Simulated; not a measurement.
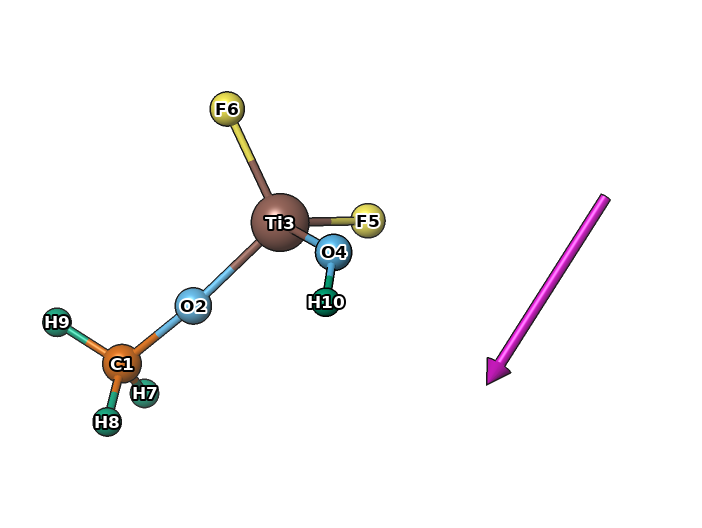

The arrow beside the molecule shows the direction of the dipole moment, from the negative to the positive end (its length means nothing). Charge 0, singlet. The computed structure is the end point of a PBE0-D4/def2-TZVP optimisation. No frequency run is at hand to confirm it as a minimum. Method: RKS PBE-D4/def2-TZVPP.

Question: Estimate the dipole moment.

Answer: 4.10 D; it points from the side of F5, F6 to the side of H8 (the outermost atoms at the two ends).

Cost: the PBE-D4/def2-TZVPP single point behind this (10 atoms in its input) took 3 s of wall time on one NVIDIA H100 GPU, with 2 threads of AMD EPYC 7R13. The host and GPU were shared, so the time is rough. The program was a development build.
